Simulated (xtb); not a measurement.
Geometry relaxation, with input and output: BH3O3 (part 1 of 3)

System: BH3O3 (B(OH)3), SMILES OB(O)O.
Method: GFN2-xTB (xtb 6.7.1).

The geometry comes from this level: GFN2-xTB.

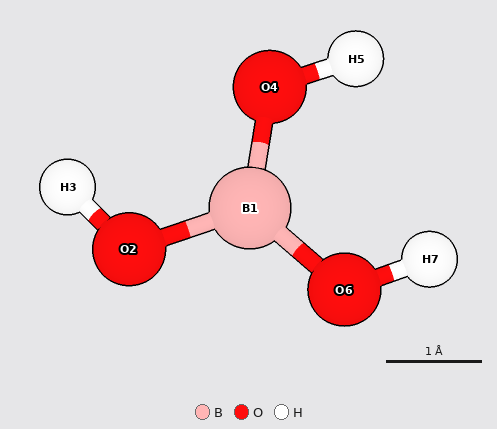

Figure 1. The structure as given in the input (ball-and-stick view, seen at a tilt; atoms are numbered from 1 in the order of the input). Bond lengths as drawn: B–O 1.35 to 1.37 Å and H–O 0.96 Å.

### Input (struc.xyz)
```
7
B(OH)3
B      0.17941000    -0.13254000    -0.07736000
O      1.49081000    -0.19957000    -0.38961000
H      1.95226000     0.62807000    -0.25926000
O     -0.32064000     1.06271000     0.37483000
H     -1.25082000     1.09785000     0.58978000
O     -0.56232000    -1.25863000    -0.23233000
H     -1.48869000    -1.19789000    -0.00606000
```

Hardware: 1 thread of Intel Xeon (Granite Rapids), 96 GiB of memory available, shared host.

Command:
```bash
xtb struc.xyz --gfn 2 --ohess vtight --parallel 1 > out.txt 2> xtb.err
```

### Log
```
* xtb version 6.7.1
   ID    Z sym.   atoms
    1    5 B      1
    2    8 O      2, 4, 6
    3    1 H      3, 5, 7

           -------------------------------------------------
          |                Calculation Setup                |
           -------------------------------------------------

          program call               : xtb struc.xyz --gfn 2 --ohess vtight --parallel 1
          coordinate file            : struc.xyz
          omp threads                :                     1

           -------------------------------------------------
          |                 G F N 2 - x T B                 |
           -------------------------------------------------

      * Hamiltonian:
        H0-scaling (s, p, d)           1.850000    2.230000    2.230000
        zeta-weighting                 0.500000
      * Dispersion:
        s8                             2.700000
        a1                             0.520000
        a2                             5.000000
        s9                             5.000000
      * Repulsion:
        kExp                           1.500000    1.000000
        rExp                           1.000000
      * Coulomb:
        alpha                          2.000000
        third order                    shell-resolved
        anisotropic                    true
        a3                             3.000000
        a5                             4.000000
        cn-shift                       1.200000
        cn-exp                         4.000000
        max-rad                        5.000000

          ...................................................
          :                      SETUP                      :
          :.................................................:
          :  # basis functions                  19          :
          :  # atomic orbitals                  19          :
          :  # shells                           11          :
          :  # electrons                        24          :
          :  max. iterations                   250          :
          :  Hamiltonian                  GFN2-xTB          :
          :  restarted?                      false          :
          :  GBSA solvation                  false          :
          :  PC potential                    false          :
          :  electronic temp.          300.0000000     K    :
          :  accuracy                    1.0000000          :
          :  -> integral cutoff          0.2500000E+02      :
          :  -> integral neglect         0.1000000E-07      :
          :  -> SCF convergence          0.1000000E-05 Eh   :
          :  -> wf. convergence          0.1000000E-03 e    :
          :  Broyden damping             0.4000000          :
          :  net charge                          0          :
          :  unpaired electrons                  0          :
          ...................................................

 iter      E             dE          RMSdq      gap      omega  full diag
   1    -15.0429928 -0.150430E+02  0.833E+00   10.87       0.0  T
   2    -15.1648313 -0.121839E+00  0.482E+00    8.41       1.0  T
   3    -15.1697775 -0.494618E-02  0.180E+00    9.31       1.0  T
   4    -15.1733667 -0.358924E-02  0.542E-01    8.92       1.0  T
   5    -15.1731597  0.206999E-03  0.454E-01    9.33       1.0  T
   6    -15.1748711 -0.171136E-02  0.657E-02    9.09       1.0  T
   7    -15.1748870 -0.159420E-04  0.222E-02    9.10       1.7  T
   8    -15.1748860  0.996565E-06  0.117E-02    9.11       3.2  T
   9    -15.1748873 -0.124754E-05  0.183E-03    9.10      20.7  T
  10    -15.1748873 -0.167018E-07  0.100E-03    9.10      37.6  T
  11    -15.1748873 -0.870421E-08  0.153E-04    9.10     247.7  T
  12    -15.1748873 -0.215625E-09  0.919E-06    9.10    4114.4  T

   *** convergence criteria satisfied after 12 iterations ***

         #    Occupation            Energy/Eh            Energy/eV
      -------------------------------------------------------------
         1        2.0000           -0.6972501             -18.9731
       ...           ...                  ...                  ...
         6        2.0000           -0.5430691             -14.7777
         7        2.0000           -0.5339078             -14.5284
         8        2.0000           -0.5252658             -14.2932
         9        2.0000           -0.4852850             -13.2053
        10        2.0000           -0.4631075             -12.6018
        11        2.0000           -0.4620953             -12.5743
        12        2.0000           -0.4540274             -12.3547 (HOMO)
        13                         -0.1194551              -3.2505 (LUMO)
        14                          0.0477386               1.2990
        15                          0.1323020               3.6001
        16                          0.1785208               4.8578
        17                          0.3223896               8.7727
       ...                                ...                  ...
        19                          0.5988057              16.2943
      -------------------------------------------------------------
                  HL-Gap            0.3345724 Eh            9.1042 eV
             Fermi-level           -0.2867412 Eh           -7.8026 eV

 SCC (total)                   0 d,  0 h,  0 min,  0.002 sec
 SCC setup                      ...        0 min,  0.000 sec (  2.493%)
 Dispersion                     ...        0 min,  0.000 sec (  1.155%)
 classical contributions        ...        0 min,  0.000 sec (  0.542%)
 integral evaluation            ...        0 min,  0.000 sec ( 13.667%)
 iterations                     ...        0 min,  0.001 sec ( 55.506%)
 molecular gradient             ...        0 min,  0.000 sec ( 24.416%)
 printout                       ...        0 min,  0.000 sec (  1.967%)

         :::::::::::::::::::::::::::::::::::::::::::::::::::::
         ::                     SUMMARY                     ::
         :::::::::::::::::::::::::::::::::::::::::::::::::::::
         :: total energy             -15.082630671984 Eh    ::
         :: gradient norm              0.000326674409 Eh/a0 ::
         :: HOMO-LUMO gap              9.104177538500 eV    ::
         ::.................................................::
         :: SCC energy               -15.174886935631 Eh    ::
         :: -> isotropic ES            0.112530019003 Eh    ::
         :: -> anisotropic ES         -0.001805631092 Eh    ::
         :: -> anisotropic XC         -0.002418931101 Eh    ::
         :: -> dispersion             -0.002100795589 Eh    ::
         :: repulsion energy           0.092256263647 Eh    ::
         :: add. restraining           0.000000000000 Eh    ::
         :: total charge               0.000000000000 e     ::
         :::::::::::::::::::::::::::::::::::::::::::::::::::::

      -----------------------------------------------------------
     |                   =====================                   |
     |                        A N C O P T                        |
     |                   =====================                   |
     |               Approximate Normal Coordinate               |
     |                Rational Function Optimizer                |
      -----------------------------------------------------------
      -----------------------------------------------------------
     |                   =====================                   |
     |                        A N C O P T                        |
     |                   =====================                   |
     |               Approximate Normal Coordinate               |
     |                Rational Function Optimizer                |
      -----------------------------------------------------------

          ...................................................
          :                      SETUP                      :
          :.................................................:
          :   optimization level         verytight          :
          :   max. optcycles                   200          :
          :   ANC micro-cycles                  20          :
          :   degrees of freedom                15          :
          :.................................................:
          :   RF solver                   davidson          :
          :   write xtbopt.log                true          :
          :   linear?                        false          :
          :   energy convergence         0.1000000E-06 Eh   :
          :   grad. convergence          0.2000000E-03 Eh/α :
          :   maxmium RF displ.          1.0000000          :
          :   Hlow (freq-cutoff)         0.1000000E-01      :
          :   Hmax (freq-cutoff)         5.0000000          :
          :   S6 in model hess.         20.0000000          :
          ...................................................

generating ANC from exact Hessian ...
Using Lindh-Hessian (1995)
 Shifting diagonal of input Hessian by    0.0000000000000000
 Lowest  eigenvalues of input Hessian
    0.000000    0.000000    0.000000    0.000000    0.000000    0.000000
    0.030051    0.048001    0.049255    0.078624    0.092035    0.160147
    0.171744    0.228127    0.453005    0.757145    1.183474    1.334550
 Highest eigenvalues
    0.757145    1.183474    1.334550    1.446827    1.947578    1.978593

........................................................................
.............................. CYCLE    1 ..............................
........................................................................

 iter      E             dE          RMSdq      gap      omega  full diag
   1    -15.1748873 -0.151749E+02  0.133E-05    9.10       0.0  T
   2    -15.1748873 -0.157740E-11  0.544E-06    9.10    6943.0  T
   3    -15.1748873 -0.211386E-12  0.144E-06    9.10   26318.7  T
     SCC iter.                  ...        0 min,  0.000 sec
     gradient                   ...        0 min,  0.000 sec
 * total energy  :   -15.0826307 Eh     change       -0.2149392E-12 Eh
   gradient norm :     0.0003267 Eh/α   predicted     0.0000000E+00 (-100.00%)
   displ. norm   :     0.0025541 α      lambda       -0.2249249E-06
   maximum displ.:     0.0019462 α      in ANC's #3, #1, #5, ...

........................................................................
.............................. CYCLE    2 ..............................
........................................................................

 iter      E             dE          RMSdq      gap      omega  full diag
   1    -15.1748235 -0.151748E+02  0.268E-03    9.10       0.0  T
   2    -15.1748235 -0.818936E-09  0.162E-03    9.10      23.3  T
   3    -15.1748235 -0.675424E-10  0.175E-04    9.10     216.2  T
   4    -15.1748235 -0.899512E-10  0.683E-05    9.10     553.1  T
     SCC iter.                  ...        0 min,  0.000 sec
     gradient                   ...        0 min,  0.000 sec
 * total energy  :   -15.0826309 Eh     change       -0.2206264E-06 Eh
   gradient norm :     0.0000906 Eh/α   predicted    -0.1137453E-06 ( -48.44%)
   displ. norm   :     0.0022546 α      lambda       -0.9035848E-07
   maximum displ.:     0.0017630 α      in ANC's #3, #5, #6, ...

........................................................................
.............................. CYCLE    3 ..............................
........................................................................

 iter      E             dE          RMSdq      gap      omega  full diag
   1    -15.1748210 -0.151748E+02  0.243E-03    9.10       0.0  T
   2    -15.1748210 -0.705040E-09  0.147E-03    9.10      25.7  T
   3    -15.1748210 -0.488782E-10  0.173E-04    9.10     219.1  T
   4    -15.1748210 -0.929816E-10  0.717E-05    9.10     527.4  T
     SCC iter.                  ...        0 min,  0.000 sec
     gradient                   ...        0 min,  0.000 sec
 * total energy  :   -15.0826310 Eh     change       -0.7402539E-07 Eh
   gradient norm :     0.0000922 Eh/α   predicted    -0.4624423E-07 ( -37.53%)
   displ. norm   :     0.0010537 α      lambda       -0.2088307E-07
   maximum displ.:     0.0009604 α      in ANC's #3, #4, #8, ...

   *** GEOMETRY OPTIMIZATION CONVERGED AFTER 3 ITERATIONS ***

------------------------------------------------------------------------
 total energy gain   :        -0.0000003 Eh       -0.0002 kcal/mol
 total RMSD          :         0.0017441 a0        0.0009 Å
 total power (kW/mol):        -0.0002579 (step)   -0.2133 (real)
------------------------------------------------------------------------

 ANCopt (total)                0 d,  0 h,  0 min,  0.004 sec
 optimizer setup                ...        0 min,  0.000 sec (  1.370%)
 model hessian                  ...        0 min,  0.000 sec (  3.027%)
 ANC generation                 ...        0 min,  0.000 sec (  1.434%)
 coordinate transformation      ...        0 min,  0.000 sec (  0.387%)
 single point calculation       ...        0 min,  0.003 sec ( 85.987%)
 optimization log               ...        0 min,  0.000 sec (  2.364%)
 hessian update                 ...        0 min,  0.000 sec (  0.146%)
 rational function              ...        0 min,  0.000 sec (  2.965%)

================
 final structure:
================
7
 xtb: 6.7.1
B            0.17925960813850       -0.13222300338124       -0.07754988158744
O            1.49053767242789       -0.19949012155927       -0.39009154202438
H            1.95262124617590        0.62772752854411       -0.25856706906020
O           -0.32074885744127        1.06343397423399        0.37357002066473
H           -1.25063665848535        1.09783050671416        0.59091361416371
O           -0.56210177569828       -1.25866541790208       -0.23169050209105
H           -1.48892123511740       -1.19861346664967       -0.00659464006537

 Bond Distances (Angstroems)
 ---------------------------
B1-O2=1.3497         B1-O4=1.3723         B1-O6=1.3573         O2-B1=1.3497         O2-H3=0.9566         H3-O2=0.9566
O4-B1=1.3723         O4-H5=0.9556         H5-O4=0.9556         O6-B1=1.3573         O6-H7=0.9557         H7-O6=0.9557
 O  H  Rav=0.9559 sigma=0.0005  Rmin=0.9556  Rmax=0.9566     3
 O  B  Rav=1.3597 sigma=0.0094  Rmin=1.3497  Rmax=1.3723     3

 selected bond angles (degree)
 --------------------
O4-B1-O2=118.26                O6-B1-O2=117.58                O6-B1-O4=124.15                H3-O2-B1=113.23
H5-O4-B1=117.43                H7-O6-B1=116.80

 selected dihedral angles (degree)
 ---------------------------------
H3-O2-B1-O4=  0.00            H3-O2-B1-O6=179.99            H5-O4-B1-O2=179.97            H5-O4-B1-O6=  0.00
H7-O6-B1-O2=179.96            H7-O6-B1-O4=359.94
           -------------------------------------------------
          |                Final Singlepoint                |
           -------------------------------------------------
```

Run time: the xtb run behind this (7 atoms in its input) took 0.08 s of wall time on one thread of Intel Xeon 6975P-C (Granite Rapids). The machine was shared with other jobs, which can slow a run.
